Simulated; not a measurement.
**AlH₂Cl₃: nudged elastic band**

AlH₂Cl₃, computed with RKS B3LYP-D4/6-31G*.

It belongs to a series of runs on one base structure; here: band between the two ends. Figures and captions count atoms from 1; the log counts them from 0 in places.

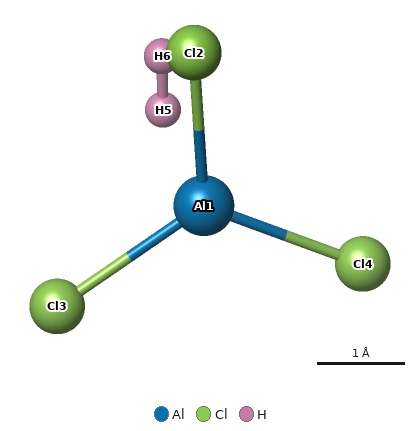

**Figure 1.** The structure as given in the input (ball-and-stick view, seen at an oblique angle; atoms are numbered from 1 in the order of the input). Sticks mark near contacts.

### The input
```yaml
crystal:
  periodic: [false, false, false]
  atoms:
    - { symbol: Al, position_ang: [0.001531, 0.310926, 0.156097] }
    - { symbol: Cl, position_ang: [-0.006682, 0.884743, 2.163089] }
    - { symbol: Cl, position_ang: [1.809, 0.133039, -0.870628] }
    - { symbol: Cl, position_ang: [-1.801241, 0.052324, -0.861605] }
    - { symbol: H, position_ang: [0.083962, -2.441249, 0.600472] }
    - { symbol: H, position_ang: [0.057331, -2.205383, 1.307577] }
basis:
  gaussian: { orbitals: "6-31G*" }
hamiltonian:
  xc: b3lyp
  dispersion: d4
neb:
  order_check: false
  images: 9
  f_tol: 0.03
  max_iterations: 60
  final_atoms:
    - { symbol: Al, position_ang: [-0.22096424, -0.85950314, -0.33993001] }
    - { symbol: Cl, position_ang: [-0.18358498, -0.3761408, 2.29012446] }
    - { symbol: Cl, position_ang: [1.7640461, -0.12683429, -0.58266955] }
    - { symbol: Cl, position_ang: [-1.78479608, 0.44815883, -0.89259761] }
    - { symbol: H, position_ang: [-0.47004846, -2.40233884, -0.25228325] }
    - { symbol: H, position_ang: [1.03924866, 0.05105823, 2.27235796] }
  initial_path:
    images:
      - { positions_ang: [[0.001531, 0.310926, 0.156097], [-0.006682, 0.884743, 2.163089], [1.809, 0.133039, -0.870628], [-1.801241, 0.052324, -0.861605], [0.083962, -2.441249, 0.600472], [0.057331, -2.205383, 1.307577]] }
      - { positions_ang: [[0.00080736, 0.24740626, 0.12318402], [-0.00602893, 0.71452525, 2.24471451], [1.83313396, 0.10324747, -0.92099525], [-1.82753183, 0.0354026, -0.91412377], [0.08372316, -2.30506818, 0.60148997], [0.05979727, -2.06111339, 1.36073251]] }
      - { positions_ang: [[8.372e-05, 0.18388651, 0.09027104], [-0.00537585, 0.54430749, 2.32634003], [1.85726792, 0.07345593, -0.97136249], [-1.85382266, 0.0184812, -0.96664254], [0.08348432, -2.16888736, 0.60250794], [0.06226355, -1.91684378, 1.41388803]] }
      - { positions_ang: [[-0.00063992, 0.12036677, 0.05735806], [-0.00472278, 0.37408974, 2.40796554], [1.88140188, 0.0436644, -1.02172974], [-1.88011348, 0.00155981, -1.01916131], [0.08324548, -2.03270655, 0.60352592], [0.06472982, -1.77257417, 1.46704354]] }
      - { positions_ang: [[-0.00136356, 0.05684703, 0.02444507], [-0.0040697, 0.20387199, 2.48959105], [1.90553584, 0.01387286, -1.07209699], [-1.90640431, -0.01536159, -1.07168009], [0.08300664, -1.89652573, 0.60454389], [0.06719609, -1.62830456, 1.52019906]] }
      - { positions_ang: [[-0.00208721, -0.00667271, -0.00846791], [-0.00341663, 0.03365423, 2.57121656], [1.9296698, -0.01591867, -1.12246423], [-1.93269514, -0.03228299, -1.12419886], [0.0827678, -1.76034491, 0.60556186], [0.06966237, -1.48403495, 1.57335457]] }
      - { positions_ang: [[-0.04586261, -0.1772388, -0.07476033], [-0.0394503, -0.04830477, 2.51499814], [1.89654506, -0.0381018, -1.0145053], [-1.90311533, 0.06380538, -1.07787861], [-0.02779545, -1.8887437, 0.43399284], [0.26357963, -1.17701631, 1.71315525]] }
      - { positions_ang: [[-0.08963802, -0.34780488, -0.14105275], [-0.07548397, -0.13026378, 2.45877972], [1.86342032, -0.06028492, -0.90654636], [-1.87353552, 0.15989374, -1.03155836], [-0.1383587, -2.01714248, 0.26242382], [0.45749688, -0.86999767, 1.85295593]] }
      - { positions_ang: [[-0.13341343, -0.51837097, -0.20734517], [-0.11151764, -0.21222279, 2.4025613], [1.83029558, -0.08246805, -0.79858742], [-1.84395571, 0.2559821, -0.98523811], [-0.24892196, -2.14554127, 0.0908548], [0.65141414, -0.56297904, 1.9927566]] }
      - { positions_ang: [[-0.17718883, -0.68893705, -0.27363759], [-0.14755131, -0.29418179, 2.34634288], [1.79717084, -0.10465117, -0.69062849], [-1.81437589, 0.35207047, -0.93891786], [-0.35948521, -2.27394005, -0.08071423], [0.8453314, -0.2559604, 2.13255728]] }
      - { positions_ang: [[-0.22096424, -0.85950314, -0.33993001], [-0.18358498, -0.3761408, 2.29012446], [1.7640461, -0.12683429, -0.58266955], [-1.78479608, 0.44815883, -0.89259761], [-0.47004846, -2.40233884, -0.25228325], [1.03924866, 0.05105823, 2.27235796]] }
```

Command:
```bash
dft run input.yaml --threads 1 --pin off --max-ram 2048MiB --backend cpu --events-out ev --progress --plain --runs-dir out
```

### The program's output
```
Engine: dft, x86_64-unknown-linux-gnu
Functional definition: B3LYP
  parameter a0 = 0.2
  parameter ax = 0.72
  parameter ac = 0.81
  exchange = (1 - a0 - ax)*slater_x + ax*b88_x + a0*exact_x
  correlation = (1 - ac)*vwn_rpa_c + ac*lyp_c
811 factors; integrals over basis functions are off by at most 2.2e-4 eV
mean field evaluation 1: about -44201.1143 eV, gradient 2.1e1 eV
mean field evaluation 2: about -44200.8322 eV, gradient 2.4e1 eV
mean field evaluation 4: about -44202.4127 eV, gradient 4.9e-1 eV
mean field evaluation 8: about -44202.4204 eV, gradient 1.6e-3 eV
mean field -44202.42043992 eV, -1624.4089896904 hartree, gradient 2.0e-5 eV, S^2 0.000000; 0 other end points of the search recorded, 0 dependent functions left out
the calculation of the forces begins
reference -44202.42070011 eV, -1624.4089992523 hartree; 33, 33 occupied and 47, 47 virtual orbitals, 811 factors
811 factors; integrals over basis functions are off by at most 6.9e-4 eV
mean field evaluation 16: about -44201.1983 eV, gradient 2.1e0 eV
mean field -44201.24654664 eV, -1624.3658499079 hartree, gradient 2.0e-5 eV, S^2 0.000000; 0 other end points of the search recorded, 0 dependent functions left out
[... from here on the field's lines of each further geometry are left out, up to the last ...]
NEB iter   1: max|band force component| = 2.813e1 eV/Å  barrier→ = 5.9923 eV  barrier← = 4.8191 eV  Δτ_max = 0.2000 Å  (263 SCF iters)
NEB iter   2: max|band force component| = 7.374e0 eV/Å  barrier→ = 2.0401 eV  barrier← = 0.8668 eV  Δτ_max = 0.2000 Å  (238 SCF iters)
NEB iter   3: max|band force component| = 3.873e0 eV/Å  barrier→ = 1.7441 eV  barrier← = 0.5709 eV  Δτ_max = 0.1991 Å  (242 SCF iters)
NEB iter   4: max|band force component| = 1.610e0 eV/Å  barrier→ = 1.7787 eV  barrier← = 0.6054 eV  Δτ_max = 0.2000 Å  (243 SCF iters)
NEB iter   5: max|band force component| = 2.772e0 eV/Å  barrier→ = 1.6955 eV  barrier← = 0.5222 eV  Δτ_max = 0.1018 Å  (237 SCF iters)
NEB iter   6: max|band force component| = 1.072e0 eV/Å  barrier→ = 1.6591 eV  barrier← = 0.4859 eV  Δτ_max = 0.1968 Å  (239 SCF iters)
NEB iter   7: max|band force component| = 8.414e-1 eV/Å  barrier→ = 1.5774 eV  barrier← = 0.4041 eV  Δτ_max = 0.1943 Å  (233 SCF iters)
NEB iter   8: max|band force component| = 7.958e-1 eV/Å  barrier→ = 1.4917 eV  barrier← = 0.3185 eV  Δτ_max = 0.1965 Å  (238 SCF iters)
NEB iter   9: max|band force component| = 7.931e-1 eV/Å  barrier→ = 1.5163 eV  barrier← = 0.3430 eV  Δτ_max = 0.0868 Å  (232 SCF iters)
NEB iter  10: max|band force component| = 4.146e-1 eV/Å  barrier→ = 1.5200 eV  barrier← = 0.3467 eV  CI = image 4  Δτ_max = 0.1997 Å  (216 SCF iters)
NEB iter  11: max|band force component| = 4.265e-1 eV/Å  barrier→ = 1.6208 eV  barrier← = 0.4475 eV  CI = image 4  Δτ_max = 0.0977 Å  (239 SCF iters)
NEB iter  12: max|band force component| = 1.535e-1 eV/Å  barrier→ = 1.6136 eV  barrier← = 0.4403 eV  CI = image 4  Δτ_max = 0.0875 Å  (233 SCF iters)
NEB iter  13: max|band force component| = 8.171e-2 eV/Å  barrier→ = 1.6074 eV  barrier← = 0.4341 eV  CI = image 4  Δτ_max = 0.0095 Å  (228 SCF iters)
the calculation of the forces begins
reference -44201.23740289 eV, -1624.3655138816 hartree; 33, 33 occupied and 47, 47 virtual orbitals, 810 factors
811 factors; integrals over basis functions are off by at most 7.4e-4 eV
mean field -44200.80814857 eV, -1624.3497390761 hartree, gradient 9.2e-6 eV, S^2 0.000000; 1 other end points of the search recorded, 0 dependent functions left out
the calculation of the forces begins
reference -44200.80840474 eV, -1624.3497484904 hartree; 33, 33 occupied and 47, 47 virtual orbitals, 811 factors
NEB iter  14: max|band force component| = 2.775e-2 eV/Å  barrier→ = 1.6071 eV  barrier← = 0.4339 eV  CI = image 4  Δτ_max = 0.0000 Å  (399 SCF iters)
```

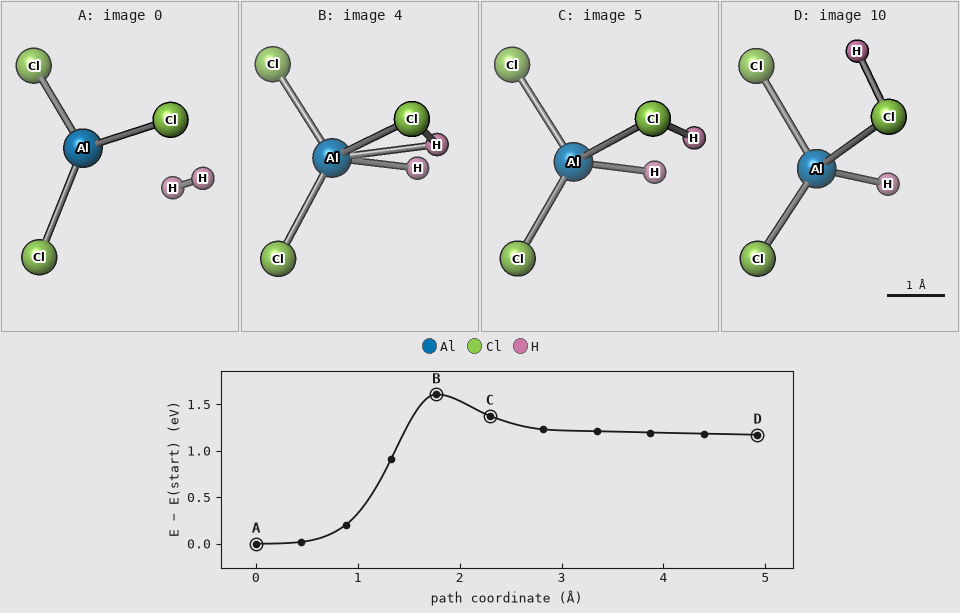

**Figure 2.** Images of the last band (counted from 0; ball-and-stick, seen at a tilt) above the energy along the path; the line is a cubic interpolation that uses the forces. The highest image is number 4, 1.607 eV above the start and 0.434 eV above the end (the climbing image); the end lies 1.173 eV above the start. The path is 4.92 Å long. The band converged in 14 iterations.

```
Total energy: -44201.09851718 eV, -1624.3604099255 hartree
Atom 0 at     0.017496    -0.435355    -0.111424 Å, force     0.001873     0.008032    -0.010320 eV/Å
Atom 1 at     0.030116     0.061011     2.246663 Å, force    -0.004801     0.010754     0.010196 eV/Å
Atom 2 at     1.835654     0.187413    -0.945278 Å, force     0.000731    -0.000649    -0.003489 eV/Å
Atom 3 at    -1.830674     0.122398    -0.925057 Å, force    -0.000287     0.002156     0.001881 eV/Å
Atom 4 at     0.046031    -1.936649     0.576917 Å, force     0.002160    -0.010267     0.004632 eV/Å
Atom 5 at     0.045277    -1.264418     1.653181 Å, force     0.000324    -0.010026    -0.002899 eV/Å
Dipole moment:     0.006194    -0.271690     0.335071 e Å
this run last wrote the band of iteration 14 to [file]
```

### The last band as extended XYZ (Å, eV, eV/Å)
```
6
Properties=species:S:1:pos:R:3:forces:R:3 image=0 energy=-44202.70539
Al    0.0015    0.3109    0.1561    0.0001  -0.0024   0.0030
Cl   -0.0067    0.8847    2.1631    0.0000   0.0012   0.0008
Cl    1.8090    0.1330   -0.8706    0.0020   0.0007  -0.0018
Cl   -1.8012    0.0523   -0.8616   -0.0020   0.0004  -0.0017
H     0.0840   -2.4412    0.6005   -0.0009   0.0066   0.0222
H     0.0573   -2.2054    1.3076    0.0007  -0.0066  -0.0224
6
Properties=species:S:1:pos:R:3:forces:R:3 image=1 energy=-44202.68654
Al    0.0073    0.1485    0.1800   -0.0009   0.0529   0.0119
Cl   -0.0010    0.6915    2.2016   -0.0025   0.0800  -0.0020
Cl    1.8099    0.0729   -0.8733    0.0000  -0.0078   0.0135
Cl   -1.7937   -0.0174   -0.8656    0.0002  -0.0069   0.0139
H     0.0593   -2.2218    0.5804    0.0015  -0.0464  -0.0238
H     0.0622   -1.9393    1.2720    0.0018  -0.0719  -0.0135
6
Properties=species:S:1:pos:R:3:forces:R:3 image=2 energy=-44202.50022
Al    0.0110   -0.0295    0.1439   -0.0042   0.4247   0.2210
Cl    0.0084    0.4219    2.2138   -0.0144   0.4417   0.0045
Cl    1.8099    0.1038   -0.9156   -0.0334  -0.1139   0.0376
Cl   -1.7959    0.0127   -0.9093    0.0375  -0.1097   0.0420
H     0.0558   -2.0691    0.6497    0.0070  -0.2286  -0.0846
H     0.0546   -1.7056    1.3124    0.0075  -0.4142  -0.2205
6
Properties=species:S:1:pos:R:3:forces:R:3 image=3 energy=-44201.79441
Al    0.0156   -0.2508    0.0299   -0.0224   1.0195   0.7654
Cl    0.0161    0.1924    2.2144   -0.0223   0.7894  -0.1747
Cl    1.8253    0.1629   -0.9354   -0.0618  -0.2327   0.0022
Cl   -1.8168    0.0757   -0.9271    0.0792  -0.2285   0.0115
H     0.0543   -1.9524    0.6931    0.0100  -0.0895   0.6952
H     0.0495   -1.4934    1.4201    0.0173  -1.2582  -1.2996
6
Properties=species:S:1:pos:R:3:forces:R:3 image=4 energy=-44201.09826
Al    0.0175   -0.4354   -0.1114    0.0019   0.0080  -0.0103
Cl    0.0301    0.0610    2.2467   -0.0048   0.0108   0.0102
Cl    1.8357    0.1874   -0.9453    0.0007  -0.0006  -0.0035
Cl   -1.8307    0.1224   -0.9251   -0.0003   0.0022   0.0019
H     0.0460   -1.9366    0.5769    0.0022  -0.0103   0.0046
H     0.0453   -1.2644    1.6532    0.0003  -0.0100  -0.0029
6
Properties=species:S:1:pos:R:3:forces:R:3 image=5 energy=-44201.32878
Al    0.0128   -0.5601   -0.2619   -0.0064  -0.1006  -0.1288
Cl    0.0513    0.0852    2.2575   -0.0008  -0.0116   0.0088
Cl    1.8221    0.2323   -0.9889   -0.0081   0.0497  -0.0179
Cl   -1.8312    0.2025   -0.9318    0.0089   0.0527  -0.0166
H     0.0315   -2.0184    0.3559    0.0016  -0.0610  -0.1818
H     0.0574   -1.2071    2.0643    0.0048   0.0708   0.3363
6
Properties=species:S:1:pos:R:3:forces:R:3 image=6 energy=-44201.47473
Al   -0.0065   -0.6195   -0.3570   -0.0016  -0.0029  -0.0284
Cl    0.1006    0.0894    2.1969   -0.0007   0.0025  -0.0142
Cl    1.7885    0.2490   -1.0517   -0.0058   0.0117  -0.0050
Cl   -1.8244    0.2980   -0.9154    0.0051   0.0131  -0.0055
H    -0.0095   -2.1140    0.1257   -0.0009  -0.0329  -0.0505
H     0.0953   -1.1685    2.4965    0.0040   0.0084   0.1036
6
Properties=species:S:1:pos:R:3:forces:R:3 image=7 energy=-44201.49404
Al   -0.0881   -0.6811   -0.3907   -0.0037  -0.0178  -0.0062
Cl   -0.0401    0.0867    2.1686   -0.0097  -0.0040   0.0051
Cl    1.7561    0.1363   -1.0253    0.0001  -0.0006   0.0061
Cl   -1.8419    0.3741   -0.9145    0.0029   0.0028  -0.0016
H    -0.1469   -2.1990    0.0060   -0.0047   0.0112  -0.0088
H     0.5048   -0.9827    2.6509    0.0152   0.0085   0.0054
6
Properties=species:S:1:pos:R:3:forces:R:3 image=8 energy=-44201.50860
Al   -0.1560   -0.7483   -0.3875    0.0029   0.0068  -0.0074
Cl   -0.1645    0.0045    2.1686   -0.0015  -0.0091   0.0162
Cl    1.7431    0.0303   -0.9114   -0.0025  -0.0017   0.0087
Cl   -1.8590    0.3922   -0.9057    0.0099  -0.0035   0.0049
H    -0.2724   -2.2793   -0.0764   -0.0100  -0.0117  -0.0067
H     0.8526   -0.6650    2.6074    0.0012   0.0193  -0.0158
6
Properties=species:S:1:pos:R:3:forces:R:3 image=9 energy=-44201.52090
Al   -0.1994   -0.8049   -0.3666   -0.0013  -0.0085  -0.0025
Cl   -0.2270   -0.1512    2.2226   -0.0117  -0.0076   0.0034
Cl    1.7518   -0.0421   -0.7140   -0.0001  -0.0012   0.0097
Cl   -1.8419    0.3966   -0.9322    0.0000   0.0049  -0.0010
H    -0.3756   -2.3476   -0.1630   -0.0033  -0.0002  -0.0048
H     1.0360   -0.3164    2.4481    0.0165   0.0126  -0.0048
6
Properties=species:S:1:pos:R:3:forces:R:3 image=10 energy=-44201.53213
Al   -0.2210   -0.8595   -0.3399   -0.0065  -0.0015  -0.0079
Cl   -0.1836   -0.3761    2.2901    0.0166  -0.0056  -0.0036
Cl    1.7640   -0.1268   -0.5827    0.0030  -0.0026   0.0051
Cl   -1.7848    0.4482   -0.8926    0.0001   0.0009   0.0012
H    -0.4700   -2.4023   -0.2523   -0.0001   0.0039   0.0040
H     1.0392    0.0511    2.2724   -0.0131   0.0049   0.0012
```

### Key numbers

```json
{"quantity": "outcome", "value": "converged"}
{"quantity": "highest image above the start", "value": "1.607 eV"}
{"quantity": "highest image above the end", "value": "0.434 eV"}
{"quantity": "hardware", "value": "1 thread of Intel Xeon @ 2.60GHz (Ice Lake), 24 GiB of memory available, shared host"}
{"quantity": "wall time", "value": "6.9 min"}
{"quantity": "peak memory", "value": "0.19 GiB"}
```

### Notes

Whether the highest image is a saddle point, and of what order, was not checked.
